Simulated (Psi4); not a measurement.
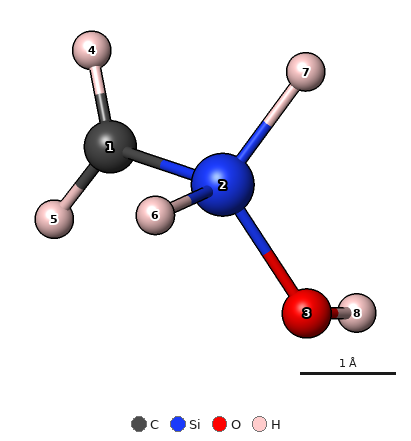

Fig. 1: The input geometry (ball-and-stick view, seen at a tilt; atoms are numbered from 1 in the order of the input). Bond lengths as drawn: C–H 1.09 Å, C–Si 1.84 Å, H–O 0.96 Å, H–Si 1.48 to 1.49 Å and O–Si 1.65 Å.

# Energy and gradient calculation, with input and output: CH$_{5}$OSi

The run: energy and gradient calculation of CH$_{5}$OSi, multiplicity 2. Method and program: HF/def2-TZVP, UHF (Psi4 1.11).

The geometry comes from this level: PBE0-D4/def2-TZVP.

### Input (calc.dat)
```
memory 1.6 GB

molecule geom {
  0 2
  C     -0.861500     0.517800    -0.791400
  Si     0.654000    -0.005200     0.111100
  O      0.302800    -0.724400     1.554400
  H     -0.970800     0.416800    -1.867000
  H     -1.703100     0.991500    -0.293300
  H      1.495600     1.161100     0.480600
  H      1.431000    -0.912300    -0.779800
  H     -0.255800    -1.502300     1.529400
  units angstrom
  symmetry c1
}

set basis def2-TZVP
set reference uhf
set scf_type df
set guess sap

result = gradient("hf")
print_variables()
```

Run on 1 thread of Intel Xeon (Sapphire Rapids), 16 GiB of memory available, shared host.

Run as:
```bash
psi4 -n 1 calc.dat calc.out
```

### The program's output
```
Psi4 1.11 release

gradient() will perform analytic gradient computation.

   => Loading Basis Set <=

    Name: DEF2-TZVP
    Role: ORBITAL
    Keyword: BASIS

         ---------------------------------------------------------
                                   SCF
                              UHF Reference
                        1 Threads,   1525 MiB Core
         ---------------------------------------------------------

  ==> Geometry <==

    Molecular point group: c1
    Full point group: C1

    Geometry (in Angstrom), charge = 0, multiplicity = 2:

       Center              X                  Y                   Z               Mass
    ------------   -----------------  -----------------  -----------------  -----------------
         C           -1.071282709828     0.605695425647    -1.078832814447    12.000000000000
         SI           0.444217290172     0.082695425647    -0.176332814447    27.976926534650
         O            0.093017290172    -0.636504574353     1.266967185553    15.994914619570
         H           -1.180582709828     0.504695425647    -2.154432814447     1.007825032230
         H           -1.912882709828     1.079395425647    -0.580732814447     1.007825032230
         H            1.285817290172     1.248995425647     0.193167185553     1.007825032230
         H            1.221217290172    -0.824404574353    -1.067232814447     1.007825032230
         H           -0.465582709828    -1.414404574353     1.241967185553     1.007825032230

  Running in c1 symmetry.

  Rotational constants: A =      0.69777  B =      0.23094  C =      0.18992 [cm^-1]
  Rotational constants: A =  20918.76274  B =   6923.44326  C =   5693.59411 [MHz]
  Nuclear repulsion =  108.932753329125006

  Charge       = 0
  Multiplicity = 2
  Electrons    = 33
  Nalpha       = 17
  Nbeta        = 16

  ==> Algorithm <==

  SCF Algorithm Type is DF.
  DIIS enabled.
  MOM disabled.
  Fractional occupation disabled.
  Guess Type is SAP.
  Energy threshold   = 1.00e-08
  Density threshold  = 1.00e-08
  Integral threshold = 1.00e-12

  ==> Primary Basis <==

  Basis Set: DEF2-TZVP
    Blend: DEF2-TZVP
    Number of shells: 55
    Number of basis functions: 129
    Number of Cartesian functions: 144
    Spherical Harmonics?: true
    Max angular momentum: 3

   => Loading Basis Set <=

    Name: (DEF2-TZVP AUX)
    Role: JKFIT
    Keyword: DF_BASIS_SCF

  ==> Integral Setup <==

  DFHelper Memory: AOs need 0.050 GiB; user supplied 1.118 GiB.
  SCF_SUBTYPE=INCORE selected. In-core MEM_DF algorithm will be used.
  Using in-core AOs.

  ==> MemDFJK: Density-Fitted J/K Matrices <==

    J tasked:                   Yes
    K tasked:                   Yes
    wK tasked:                   No
    Memory [MiB]:              1144
    Algorithm:                 Core
    Schwarz Cutoff:           1E-12
    Mask sparsity (%):       0.9254
    Fitting Condition:        1E-10

   => Auxiliary Basis Set <=

  Basis Set: (DEF2-TZVP AUX)
    Blend: DEF2-UNIVERSAL-JKFIT
    Number of shells: 118
    Number of basis functions: 370
    Number of Cartesian functions: 437
    Spherical Harmonics?: true
    Max angular momentum: 4

  Minimum eigenvalue in the overlap matrix is 1.3822367134E-03.
  Reciprocal condition number of the overlap matrix is 2.2313732505E-04.
    Using symmetric orthogonalization.

  ==> Pre-Iterations <==

  ==> SAP guess <==

   => Molecular Quadrature <=

    Radial Scheme          =       TREUTLER
    Pruning Scheme         =           NONE
    Nuclear Scheme         =       TREUTLER

    Blocking Scheme        =         OCTREE
    BS radius alpha        =              1
    Pruning alpha          =              1
    Radial Points          =             75
    Spherical Points       =            302
    Total Points           =         174045
    Total Blocks           =           1368
    Max Points             =            256
    Max Functions          =            128
    Weights Tolerance      =       1.00E-15

   -------------------------------------------------------
    Irrep   Nso     Nmo     Nalpha   Nbeta   Ndocc  Nsocc
   -------------------------------------------------------
     A        129     129      17      16      16       1
   -------------------------------------------------------
    Total     129     129      17      16      16       1
   -------------------------------------------------------

  ==> Iterations <==

                           Total Energy        Delta E     RMS |[F,P]|

   @DF-UHF iter   1:  -403.29585982460821   -4.03296e+02   1.26105e-02 DIIS/ADIIS
   @DF-UHF iter   2:  -404.07971691988951   -7.83857e-01   7.44996e-03 DIIS/ADIIS
   @DF-UHF iter   3:  -404.61675234106224   -5.37035e-01   9.94624e-04 DIIS/ADIIS
   @DF-UHF iter   4:  -404.63862146868894   -2.18691e-02   3.99599e-04 DIIS/ADIIS
   @DF-UHF iter   5:  -404.64271385132037   -4.09238e-03   2.07455e-04 DIIS/ADIIS
   @DF-UHF iter   6:  -404.64379410800143   -1.08026e-03   7.45559e-05 DIIS
   @DF-UHF iter   7:  -404.64396607130419   -1.71963e-04   3.15960e-05 DIIS
   @DF-UHF iter   8:  -404.64400020675299   -3.41354e-05   1.17683e-05 DIIS
   @DF-UHF iter   9:  -404.64400512890745   -4.92215e-06   4.38052e-06 DIIS
   @DF-UHF iter  10:  -404.64400580818324   -6.79276e-07   1.49917e-06 DIIS
   @DF-UHF iter  11:  -404.64400589047517   -8.22919e-08   4.35653e-07 DIIS
   @DF-UHF iter  12:  -404.64400589726966   -6.79449e-09   1.56756e-07 DIIS
   @DF-UHF iter  13:  -404.64400589829512   -1.02546e-09   7.24183e-08 DIIS
   @DF-UHF iter  14:  -404.64400589857058   -2.75463e-10   3.14866e-08 DIIS
   @DF-UHF iter  15:  -404.64400589862072   -5.01359e-11   1.21290e-08 DIIS
   @DF-UHF iter  16:  -404.64400589862754   -6.82121e-12   5.79175e-09 DIIS
  Energy and wave function converged.

  ==> Post-Iterations <==

   @Spin Contamination Metric:   1.057989774E-02
   @S^2 Expected:                7.500000000E-01
   @S^2 Observed:                7.605798977E-01
   @S   Expected:                5.000000000E-01
   @S   Observed:                5.000000000E-01

    Orbital Energies [Eh]
    ---------------------

    Alpha Occupied:

       1A    -68.783922     2A    -20.554823     3A    -11.236106
       4A     -6.129822     5A     -4.237260     6A     -4.236754
       7A     -4.236122     8A     -1.339741     9A     -0.952436
      10A     -0.744601    11A     -0.637376    12A     -0.591583
      13A     -0.555955    14A     -0.542586    15A     -0.480518
      16A     -0.462834    17A     -0.390426

    Alpha Virtual:

      18A      0.128765    19A      0.145340    20A      0.182309
      21A      0.194460    22A      0.199619    23A      0.213529
      24A      0.230107    25A      0.286994    26A      0.316121
      27A      0.339538    28A      0.354898    29A      0.368431
      30A      0.387184    31A      0.423904    32A      0.442345
      33A      0.467294    34A      0.491377    35A      0.536075
      36A      0.559767    37A      0.601264    38A      0.647958
      39A      0.661783    40A      0.674014    41A      0.712116
      42A      0.722754    43A      0.745879    44A      0.773974
      45A      0.864390    46A      0.933088    47A      0.939109
      48A      1.001752    49A      1.064663    50A      1.103181
      51A      1.143319    52A      1.177248    53A      1.248385
      54A      1.267872    55A      1.285513    56A      1.309205
      57A      1.353586    58A      1.389603    59A      1.404545
      60A      1.449483    61A      1.512515    62A      1.534829
      63A      1.545589    64A      1.617397    65A      1.653384
      66A      1.698584    67A      1.771007    68A      1.840047
      69A      1.865077    70A      1.892521    71A      1.924384
      72A      1.995447    73A      2.089427    74A      2.110013
      75A      2.120349    76A      2.183674    77A      2.200122
      78A      2.209170    79A      2.256785    80A      2.285853
      81A      2.347144    82A      2.350361    83A      2.491597
      84A      2.545470    85A      2.581357    86A      2.600089
      87A      2.667108    88A      2.705866    89A      2.771028
      90A      2.856874    91A      2.875776    92A      2.991734
      93A      3.013229    94A      3.102032    95A      3.163654
      96A      3.190849    97A      3.277526    98A      3.295902
      99A      3.342458   100A      3.418895   101A      3.448890
     102A      3.564993   103A      3.618870   104A      3.633897
     105A      3.710367   106A      3.768611   107A      3.841100
     108A      3.892629   109A      4.233821   110A      4.516006
     111A      4.706002   112A      5.598168   113A      5.608061
     114A      5.658315   115A      5.693091   116A      5.883469
     117A      5.930280   118A      6.705386   119A      6.785898
     120A      6.904823   121A      6.962218   122A      7.037669
     123A      7.117234   124A      7.161258   125A      7.451454
     126A      7.527907   127A     12.079077   128A     23.040787
     129A     45.038184

    Beta Occupied:

       1A    -68.784580     2A    -20.554453     3A    -11.215204
       4A     -6.130715     5A     -4.237873     6A     -4.237532
       7A     -4.237332     8A     -1.338471     9A     -0.868053
      10A     -0.740708    11A     -0.632790    12A     -0.579673
      13A     -0.547560    14A     -0.538135    15A     -0.462828
      16A     -0.451672

    Beta Virtual:

      17A      0.066524    18A      0.143987    19A      0.152135
      20A      0.183949    21A      0.198916    22A      0.205338
      23A      0.216342    24A      0.242707    25A      0.290594
      26A      0.322292    27A      0.359105    28A      0.375308
      29A      0.385911    30A      0.398953    31A      0.435901
      32A      0.470940    33A      0.497273    34A      0.507973
      35A      0.542085    36A      0.568259    37A      0.604946
      38A      0.670773    39A      0.673913    40A      0.683089
      41A      0.718598    42A      0.731347    43A      0.751451
      44A      0.785144    45A      0.868437    46A      0.938891
      47A      0.965639    48A      1.033052    49A      1.073862
      50A      1.122483    51A      1.152715    52A      1.190315
      53A      1.253088    54A      1.268958    55A      1.290834
      56A      1.316114    57A      1.356247    58A      1.398010
      59A      1.412289    60A      1.455094    61A      1.518242
      62A      1.543478    63A      1.558582    64A      1.619945
      65A      1.673075    66A      1.716859    67A      1.772785
      68A      1.847503    69A      1.879026    70A      1.909284
      71A      1.956293    72A      1.999905    73A      2.107604
      74A      2.114642    75A      2.123601    76A      2.187636
      77A      2.202114    78A      2.217164    79A      2.259511
      80A      2.290424    81A      2.350644    82A      2.351312
      83A      2.504440    84A      2.547207    85A      2.583283
      86A      2.602787    87A      2.670138    88A      2.709615
      89A      2.782441    90A      2.862898    91A      2.878375
      92A      3.013070    93A      3.018545    94A      3.104077
      95A      3.169962    96A      3.195677    97A      3.292453
      98A      3.325031    99A      3.389162   100A      3.452516
     101A      3.481751   102A      3.592128   103A      3.650337
     104A      3.660160   105A      3.721603   106A      3.775572
     107A      3.855919   108A      3.904255   109A      4.234173
     110A      4.526947   111A      4.718137   112A      5.598516
     113A      5.608410   114A      5.658733   115A      5.693499
     116A      5.883544   117A      5.930638   118A      6.705543
     119A      6.785683   120A      6.905081   121A      6.962291
     122A      7.038276   123A      7.117550   124A      7.161469
     125A      7.451727   126A      7.528108   127A     12.078618
     128A     23.055129   129A     45.038401

    Final Occupation by Irrep:
              A
    DOCC [    16 ]
    SOCC [     1 ]
    NA   [    17 ]
    NB   [    16 ]

  @DF-UHF Final Energy:  -404.64400589862754

   => Energetics <=

    Nuclear Repulsion Energy =            108.9327533291250063
    One-Electron Energy =                -775.4830776653716384
    Two-Electron Energy =                 261.9063184376190634
    Total Energy =                       -404.6440058986275403

  UHF NO Occupations:
  HONO-2 :   15  A 1.9992318
  HONO-1 :   16  A 1.9963404
  HONO-0 :   17  A 1.0000000
  LUNO+0 :   18  A 0.0036596
  LUNO+1 :   19  A 0.0007682
  LUNO+2 :   20  A 0.0006239
  LUNO+3 :   21  A 0.0002261

Computation Completed

Properties will be evaluated at   0.000000,   0.000000,   0.000000 [a0]

Properties computed using the SCF density matrix

 Multipole Moments:

 ------------------------------------------------------------------------------------
     Multipole            Electronic (a.u.)      Nuclear  (a.u.)        Total (a.u.)
 ------------------------------------------------------------------------------------

 L = 1.  Multiply by 2.5417464519 to convert [e a0] to [Debye]
 Dipole X            :          0.4282975           -0.9760991           -0.5478017
 Dipole Y            :         -0.8472598            0.5558611           -0.2913986
 Dipole Z            :          1.7913344           -2.2169943           -0.4256599
 Magnitude           :                                                    0.7524534

 ------------------------------------------------------------------------------------

	total time  =          2 seconds =       0.03 minutes

         ------------------------------------------------------------
                                   SCF GRAD
         ------------------------------------------------------------

  ==> Geometry <==

    Molecular point group: c1
    Full point group: C1

    Geometry (in Angstrom), charge = 0, multiplicity = 2:

       Center              X                  Y                   Z               Mass
    ------------   -----------------  -----------------  -----------------  -----------------
         C           -1.071282709828     0.605695425647    -1.078832814447    12.000000000000
         SI           0.444217290172     0.082695425647    -0.176332814447    27.976926534650
         O            0.093017290172    -0.636504574353     1.266967185553    15.994914619570
         H           -1.180582709828     0.504695425647    -2.154432814447     1.007825032230
         H           -1.912882709828     1.079395425647    -0.580732814447     1.007825032230
         H            1.285817290172     1.248995425647     0.193167185553     1.007825032230
         H            1.221217290172    -0.824404574353    -1.067232814447     1.007825032230
         H           -0.465582709828    -1.414404574353     1.241967185553     1.007825032230

  Nuclear repulsion =  108.932753329125006

  ==> Basis Set <==

  Basis Set: DEF2-TZVP
    Blend: DEF2-TZVP
    Number of shells: 55
    Number of basis functions: 129
    Number of Cartesian functions: 144
    Spherical Harmonics?: true
    Max angular momentum: 3

  ==> DFJKGrad: Density-Fitted SCF Gradients <==

    Gradient:                    1
    J tasked:                  Yes
    K tasked:                  Yes
    wK tasked:                  No
    Integrals threads:           1
    Memory [MiB]:             1144
    Schwarz Cutoff:          1E-12
    Fitting Condition:       1E-10

   => Auxiliary Basis Set <=

  Basis Set: (DEF2-TZVP AUX)
    Blend: DEF2-UNIVERSAL-JKFIT
    Number of shells: 118
    Number of basis functions: 370
    Number of Cartesian functions: 437
    Spherical Harmonics?: true
    Max angular momentum: 4

  -Total Gradient:
     Atom            X                  Y                   Z
    ------   -----------------  -----------------  -----------------
       1        0.008765195414    -0.002107503350     0.004309648647
       2       -0.007277880018     0.001562626271    -0.010247728705
       3        0.010113730466     0.012352172260     0.012468822329
       4       -0.000399037972    -0.000799634451    -0.006305220548
       5       -0.004825291183     0.002510657561     0.003375481803
       6        0.002243713011     0.003646278404     0.001791654311
       7        0.002454127539    -0.002145643682    -0.003218685539
       8       -0.011074557258    -0.015018953013    -0.002173972297

	total time  =          1 seconds =       0.02 minutes

  Variable Map:
  ----------------------------------------------------------------------------
  "CURRENT ENERGY"           =>    -404.644005898628
  "CURRENT REFERENCE ENERGY" =>    -404.644005898628
  "DD SOLVATION ENERGY"      =>       0.000000000000
  "HF KINETIC ENERGY"        =>     404.532477062683
  "HF POTENTIAL ENERGY"      =>    -809.176482961311
  "HF TOTAL ENERGY"          =>    -404.644005898628
  "HF VIRIAL RATIO"          =>       2.000275698102
  "NUCLEAR REPULSION ENERGY" =>     108.932753329125
  "ONE-ELECTRON ENERGY"      =>    -775.483077665372
  "PCM POLARIZATION ENERGY"  =>       0.000000000000
  "PE ENERGY"                =>       0.000000000000
  "SCF ITERATION ENERGY"     =>    -404.644005898628
  "SCF ITERATIONS"           =>      16.000000000000
  "SCF TOTAL ENERGY"         =>    -404.644005898628
  "TWO-ELECTRON ENERGY"      =>     261.906318437619
  "XC GRID RADIAL POINTS"    =>      75.000000000000
  "XC GRID SPHERICAL POINTS" =>     302.000000000000
  "XC GRID TOTAL POINTS"     =>  174045.000000000000

  Array Variable Map:
  ----------------------------------------------------------------------------
  "CURRENT DIPOLE"           =>      -0.547801650143 ... -0.425659896793 1 by 3
  "CURRENT GRADIENT"         =>       0.008765195414 ... -0.002173972297 8 by 3
  "HF TOTAL GRADIENT"        =>       0.008765195414 ... -0.002173972297 8 by 3
  "SCF DIPOLE"               =>      -0.547801650143 ... -0.425659896793 1 by 3
  "SCF TOTAL ENERGIES"       =>    -403.295859824608 ... -404.644005898628 1 by 16
  "SCF TOTAL GRADIENT"       =>       0.008765195414 ... -0.002173972297 8 by 3

    Psi4 run time: 0:00:03.26
```

### Results in brief

| quantity | value |
| --- | --- |
| outcome | converged |
| total energy | −404.644006 hartree |
| basis functions | 129 |
| largest force | 1.042 eV/Å |
| ⟨S²⟩ | 0.761 |
| dipole moment | 1.91 D |
| wall time | 4.5 s |
| peak memory | 0.27 GiB |
